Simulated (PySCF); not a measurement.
Cu²⁺: atomic calculation

System: Cu²⁺, configuration 1s2 2s2 2p6 3s2 3p6 3d8 4p1, multiplicity 4.
Method: unrestricted M06-2X, aug-cc-pVQZ-PP with ECP10, scalar-relativistic core potential (PySCF).

## Input
```python
from pyscf import gto, scf, dft, mp, cc
mol = gto.M(atom="Cu 0 0 0", charge=2, spin=3, symmetry="D2h",
            basis="aug-cc-pVQZ-PP",
            ecp="aug-cc-pVQZ-PP")
mf = dft.UKS(mol, xc="M062X")
mf.irrep_nelec = {'Ag': (3, 1), 'B1g': (1, 1), 'B2g': (1, 1), 'B3g': (1, 1), 'B1u': (1, 1), 'B2u': (2, 1), 'B3u': (1, 1)}
mf.kernel()
```

The script is an equivalent of what the driver set up; the driver started from orbitals of its own, so the log can be shorter than this script's would be, and it computed the properties (radii, ⟨L²⟩, response) afterwards. It held the occupations shell by shell, which the script's counts by irreducible representation don't always enforce.

## Output (extracts)
```
damping factor = 0
level_shift factor = 0
DIIS = <class 'pyscf.scf.diis.CDIIS'>
diis_start_cycle = 1
diis_space = 10
diis_damp = 0
SCF conv_tol = 1e-09
SCF conv_tol_grad = None
number electrons alpha = 10  beta = 7
XC functionals = M062X
    Y. Zhao and D. G. Truhlar.,  Theor. Chem. Acc. 120, 215 (2008)
    Y. Zhao and D. G. Truhlar.,  Theor. Chem. Acc. 120, 215 (2008)
cycle= 1 E= -195.766729678173  delta_E= -0.0153  |g|= 0.0282  |ddm|= 0.518
cycle= 2 E= -195.766875309262  delta_E= -0.000146  |g|= 0.00892  |ddm|= 0.133
cycle= 3 E= -195.766884659668  delta_E= -9.35e-06  |g|= 0.0053  |ddm|= 0.0286
cycle= 4 E= -195.766888536533  delta_E= -3.88e-06  |g|= 0.000862  |ddm|= 0.0113
cycle= 5 E= -195.766888706076  delta_E= -1.7e-07  |g|= 4.24e-05  |ddm|= 0.00509
cycle= 6 E= -195.766888707273  delta_E= -1.2e-09  |g|= 4.9e-06  |ddm|= 0.000415
cycle= 7 E= -195.7668887073  delta_E= -2.65e-11  |g|= 1.02e-06  |ddm|= 2.99e-05
converged SCF energy = -195.7668887073  <S^2> = 3.7526798  2S+1 = 4.0013397
```

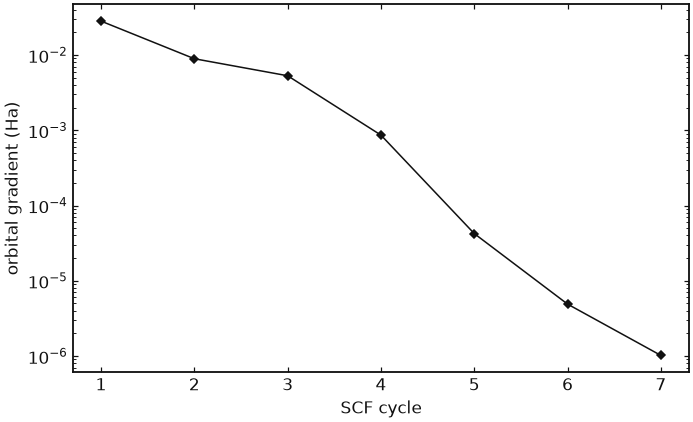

Fig. 1: Convergence: orbital gradient against the SCF cycle. The residual falls at every step. It goes from 0.028 to 1.0×10⁻⁶ in 7 steps.

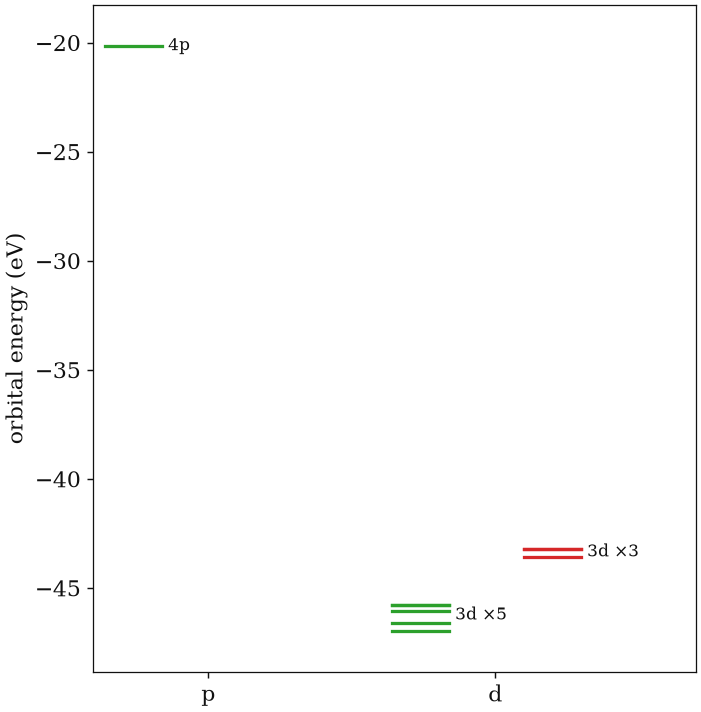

Fig. 2: Orbital energies of the mean field, from the top down to −47.0 eV, by angular momentum, α spin at the left of each column and β at the right; ×n counts the orbitals under one label. Empty levels that the record names by l alone aren't drawn. The highest filled orbital is 4p α at −20.1 eV, the lowest empty one d β at −30.0 eV.

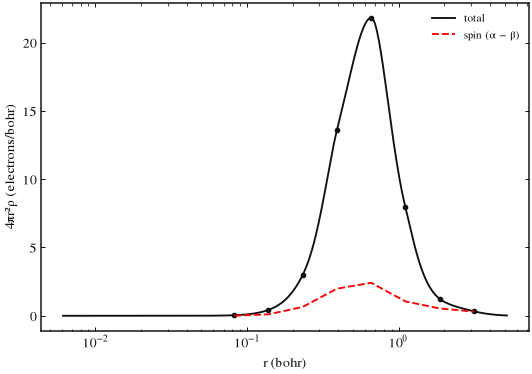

Fig. 3: Spherically averaged radial density 4πr²ρ of the mean field (valence electrons alone, under a core potential) and its spin part; markers are the stored points, which are sparse, and the line is a monotone interpolation between them. The largest stored value is 21.8 electrons/bohr at r = 0.66 bohr. Root-mean-square radii of the shells: 3s 0.763, 3p 0.804, 3d 0.961, 4p 2.80 bohr.

## Results in brief

| quantity | value |
| --- | --- |
| outcome | converged |
| total energy (valence electrons, under a core potential) | −195.766889 hartree |
| ⟨S²⟩ | 3.753 |
| ⟨L²⟩ | 14.00 |
| SCF iterations | 7 |
| hardware | 1 CPU thread, shared host |
| CPU time | 6.5 s (integrals apart) |

## Remarks

The driver held the occupations shell by shell, and empty s levels lie below the filled 4p. This is not the ground configuration of the species. ⟨L²⟩ departs from that of the intended term, so the determinant mixes terms.
